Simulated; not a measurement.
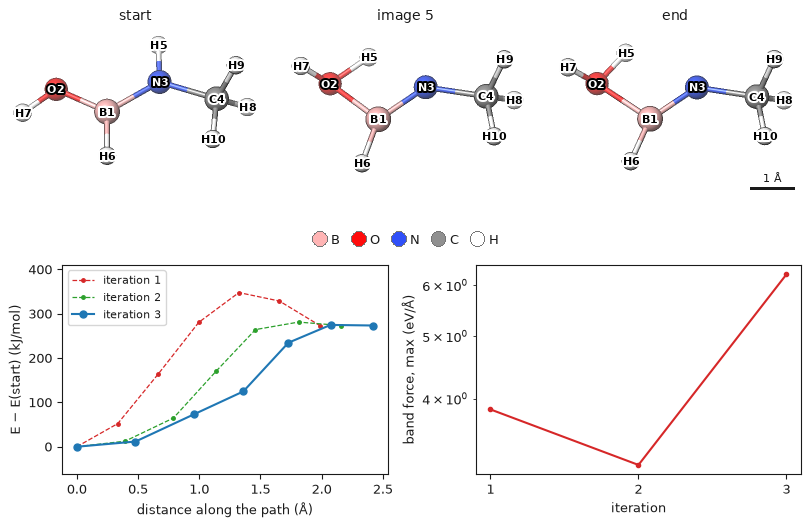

A search for the minimum-energy path of CH6BNO by the nudged elastic band. Images are numbered from 0 (start) to 6 (end). The plot follows the band through its iterations. Style: ball-and-stick. Shown at a tilt.

Computed with RKS PBE0-D4/def2-SVP.

The input:
```yaml
crystal:
  periodic: [false, false, false]
  atoms:
    - {symbol: B, position_ang: [-0.111455, 0.481862, -0.942298]}
    - {symbol: O, position_ang: [0.584946, 0.577758, -2.122391]}
    - {symbol: N, position_ang: [0.420394, -0.295164, 0.087441]}
    - {symbol: C, position_ang: [-0.166521, -0.507604, 1.384898]}
    - {symbol: H, position_ang: [1.300704, -0.761895, -0.068114]}
    - {symbol: H, position_ang: [-1.160075, 1.049250, -0.781940]}
    - {symbol: H, position_ang: [0.141182, 1.130739, -2.764900]}
    - {symbol: H, position_ang: [-0.377868, -1.565904, 1.571544]}
    - {symbol: H, position_ang: [0.478972, -0.145059, 2.192051]}
    - {symbol: H, position_ang: [-1.110280, 0.035918, 1.443508]}
basis:
  gaussian: {orbitals: def2-SVP}
hamiltonian: {xc: pbe0, dispersion: d4}
neb:
  images: 5
  climbing: true
  max_iterations: 3
  initial_path: idpp
  final_atoms:
    - {symbol: B, position_ang: [-0.437839, 0.413384, -0.736489]}
    - {symbol: O, position_ang: [0.541884, 0.248936, -2.043670]}
    - {symbol: N, position_ang: [0.185191, -0.246026, 0.211591]}
    - {symbol: C, position_ang: [-0.187860, -0.514877, 1.562899]}
    - {symbol: H, position_ang: [1.193133, -0.231732, -1.471747]}
    - {symbol: H, position_ang: [-1.395248, 1.062523, -1.026573]}
    - {symbol: H, position_ang: [0.931309, 1.077552, -2.351664]}
    - {symbol: H, position_ang: [-0.260475, -1.594991, 1.736452]}
    - {symbol: H, position_ang: [0.576628, -0.145315, 2.256432]}
    - {symbol: H, position_ang: [-1.146723, -0.069552, 1.862567]}
```

Command:
```bash
dft run in.yaml --threads 4 --pin off --events-out ev --progress --plain --max-ram 9574MiB
```

### Judge this run.

The result isn't final. The band hadn't converged when the run stopped after 3 iterations. The largest component of the band force went from 3.9 to 6.2 eV/Å. The barrier read from it is provisional. So low a barrier is close to what the force threshold can resolve. The largest force component is 0.41 eV/Å at the start and 0.45 eV/Å at the end; unless such forces sit on atoms held in place, that end is no minimum, and the barrier measured from it can be far off. The settings are unsound (too few iterations), so the numbers of this run aren't to be trusted. The first iteration put the highest image at 347.8 kJ/mol. Forward barrier 274.8 kJ/mol, backward barrier 1.3 kJ/mol, with image 5 at the top; the reaction energy is +273.5 kJ/mol.

The run behind this (10 atoms in its input) lasted 30 s of wall time on 4 threads of Intel Xeon at 2.5 GHz. The host was shared, so the time is rough. The program was a development build.
